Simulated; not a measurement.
## Electronic structure of CHAlClNO (SMILES N=[C]1[O][Al]1[Cl]) in real space

Input

```
crystal:
  periodic: [false, false, false]
  atoms:
    - {symbol: N, position_ang: [0.772053, -0.040123, 1.674227]}
    - {symbol: C, position_ang: [0.272422, 0.041355, 0.545221]}
    - {symbol: O, position_ang: [-0.326230, -0.947637, -0.272667]}
    - {symbol: Al, position_ang: [-0.379733, 0.550484, -1.126915]}
    - {symbol: Cl, position_ang: [-1.031333, 1.318732, -2.925511]}
    - {symbol: H, position_ang: [0.735020, -0.986911, 2.059345]}
basis:
  gaussian: {orbitals: def2-TZVPP}
hamiltonian: {xc: pbe0, dispersion: d4}
output: {orbitals: {seedname: orbitals}}
```

Launched as:

```sh
dft run in.yaml --threads 2 --pin off --events-out ev --progress --plain --max-ram 4352MiB
```

Geometry: PBE0-D4/def2-TZVP.

These are results of RKS PBE0-D4/def2-TZVPP, not measurements.

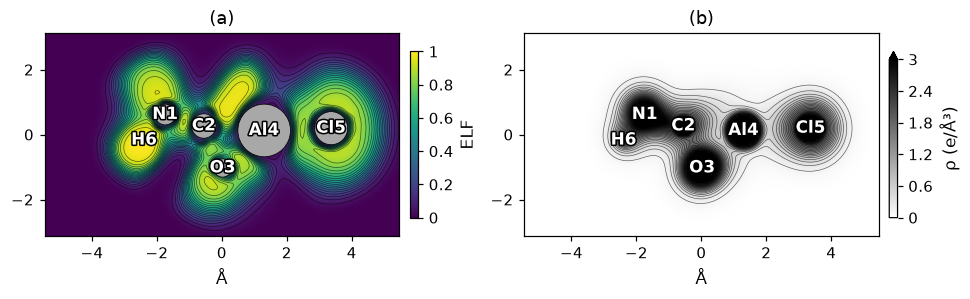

Figure 1. (a) ELF; (b) total electron density on the molecular plane. Grey discs cover the atomic cores in the ELF map.

> Interpret the plot.

- Atoms in the plane: N, C, O, Al, Cl and H.
- C–N (1.24 Å): ρ at the midpoint is about 3.1 e/Å³; the ELF peaks at about 0.90 between the atoms; a short, multiple covalent bond.
- C–O (1.42 Å): the density is about 2 e/Å³ at the midpoint, with its minimum of 1.8 e/Å³ about 0.5 Å from C; the ELF peaks at about 0.85 between the atoms, as expected for a shared but strongly polarised pair.
- Al–O (1.73 Å): ρ at the midpoint is about 0.87 e/Å³; the ELF peaks at about 0.85 in the valence shell of O, 0.6 Å from its nucleus, and is about 0.40 at the midpoint.
- C–Al (1.87 Å): the density is about 0.68 e/Å³ at the midpoint; the ELF peaks at about 0.80 in the valence shell of C, 0.7 Å from its nucleus, and is about 0.45 at the midpoint.
- Al–Cl (2.06 Å): the density is about 0.79 e/Å³ at the midpoint; the ELF peaks at about 0.85 in the valence shell of Cl, 0.9 Å from its nucleus, and is about 0.80 at the midpoint.
- The ELF also peaks beside O3, Cl5 and N1, away from the bonds: lone-pair regions.

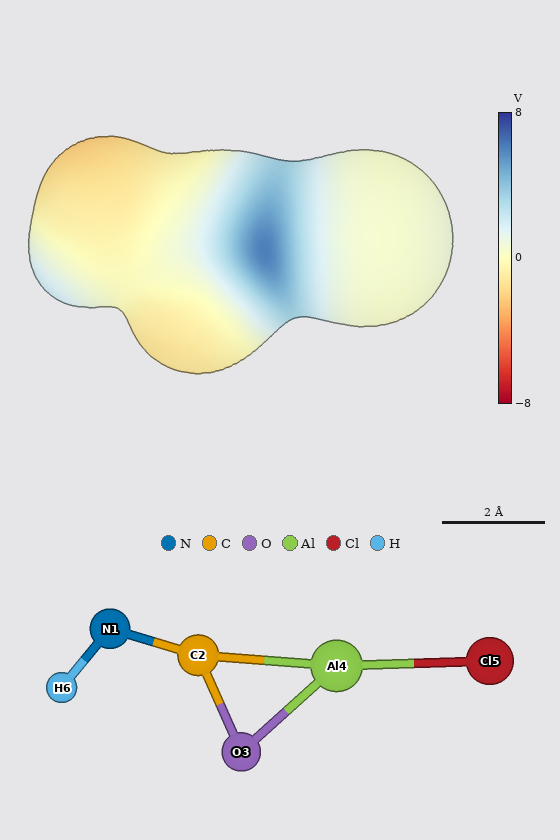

Figure 2. The molecular electrostatic potential painted on the density surface at 0.004 e/bohr³, seen across its widest extent; red is negative and blue positive. The bare structure is drawn below in the same view.

> Describe the electrostatic potential map.

The most negative region (about −2.1 V) lies over N1, the most positive (about +5.9 V) over Al4. N1 is a likely acceptor of a hydrogen bond.

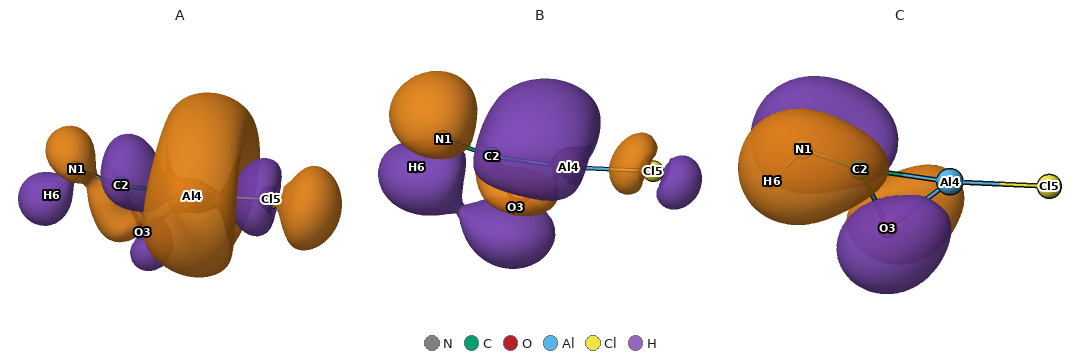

Figure 3. Three frontier orbitals at ±0.06 Å⁻³ᐟ² (orange and purple are the two phases), in no order.

> Which picture is the HOMO−1, the HOMO and the LUMO?

C is the HOMO−1 (−8.21 eV). Its weight (Hirshfeld) is mainly on N1 (about 45 %), O3 (about 30 %) and C2 (about 15 %); it changes sign across the molecular plane (π type); π-bonding across N1–C2; π-antibonding (a node) across C2–O3. B is the HOMO (−7.24 eV). By Hirshfeld shares it lies mainly on N1 (about 25 %), O3 (about 25 %), C2 (about 20 %) and Al4 (about 20 %); it is symmetric in the molecular plane (an in-plane orbital: σ, lone-pair or in-plane π type). A is the LUMO (−1.87 eV). Its weight (Hirshfeld) is mainly on Al4 (about 55 %), Cl5 (about 20 %) and C2 (about 15 %); it is symmetric in the molecular plane (an in-plane orbital: σ, lone-pair or in-plane π type).

> What is the HOMO–LUMO gap?

5.37 eV between the orbital energies.

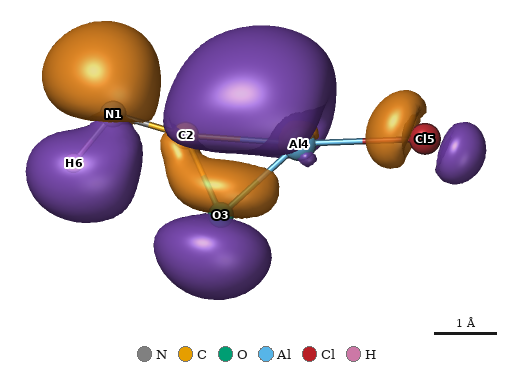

Figure 4. The HOMO at ±0.08 Å⁻³ᐟ² (orange and purple are the two phases), seen across its widest extent.

> Describe this orbital and give its energy.

It lies mainly on N1 (about 25 %), O3 (about 25 %), C2 (about 20 %) and Al4 (about 20 %); it is symmetric in the molecular plane (an in-plane orbital: σ, lone-pair or in-plane π type). Its energy is −7.24 eV.

The PBE0-D4/def2-TZVPP single point behind this (6 atoms in its input) needed 2.2 s of wall time on 2 threads of Intel Xeon 6975P-C. The host was shared with other jobs. The program was a development build.
